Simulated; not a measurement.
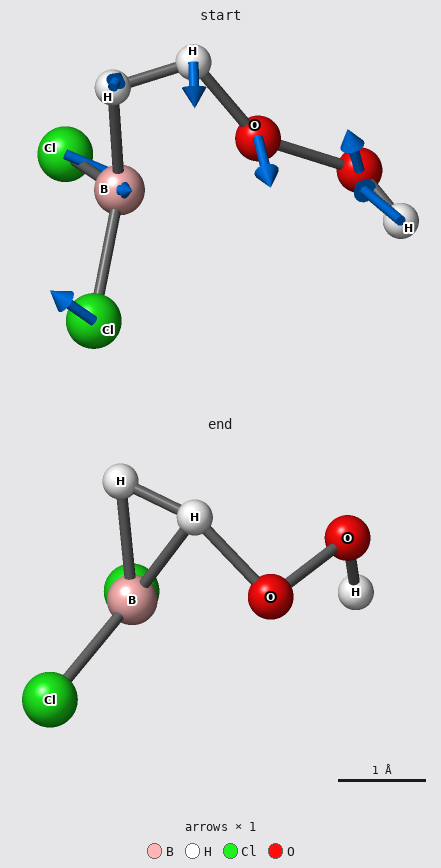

The structure of BH$_{3}$O$_{2}$Cl$_{2}$ before (top) and after (bottom) a constrained relaxation, at one scale. The blue arrows give the displacements, at their true length.

A ball-and-stick model, seen at a tilt.

The reaction that was planned forms B1–O6, H2–H5 and breaks B1–H2, H5–O6 (atoms numbered from 1 in input order).

These are results of RKS PBE0-D4/def2-SVP, not measurements.

Input file:
```yaml
crystal:
  periodic: [false, false, false]
  atoms:
    - {symbol: B, position_ang: [-0.030900, -0.969400, -0.160400]}
    - {symbol: H, position_ang: [-1.490700, -0.551600, -0.121800]}
    - {symbol: Cl, position_ang: [0.409500, -1.454400, -1.739600]}
    - {symbol: Cl, position_ang: [0.511700, -1.794000, 1.246300]}
    - {symbol: H, position_ang: [-1.364700, 0.421300, -0.144100]}
    - {symbol: O, position_ang: [-0.146400, 0.756500, 0.085600]}
    - {symbol: O, position_ang: [0.951000, 1.673800, -0.039800]}
    - {symbol: H, position_ang: [1.160500, 1.917800, 0.873700]}
basis:
  gaussian: {orbitals: def2-SVP}
hamiltonian: {xc: pbe0, dispersion: d4}
relax: {f_tol: 0.08, max_steps: 120, escape_saddle: false, constraints: [{distance: [0, 5]}, {distance: [1, 4]}, {distance: [0, 1]}, {distance: [4, 5]}]}
```

Q: Summarise the run.

A: The largest move after the best rigid fit is that of H8, 1.20 Å. By element the largest moves are H 1.20 Å, Cl 0.84 Å, O 0.75 Å, B 0.19 Å. Near-neighbour distances that change, for instance: B1–H5 1.927 → 1.471 Å, B1–Cl3 1.710 → 1.754 Å, B1–Cl4 1.718 → 1.751 Å, O6–O7 1.436 → 1.415 Å. Bond angles that change, for instance: O6–O7–H8 104.1° → 102.1°. Among other motions, groups turn about O6–O7 by about 115°. The optimiser took 20 steps.

Cost: the PBE0-D4/def2-SVP run behind this (8 atoms in its input) took 26 s of wall time on 4 threads (processor not recorded). The program was a development build.
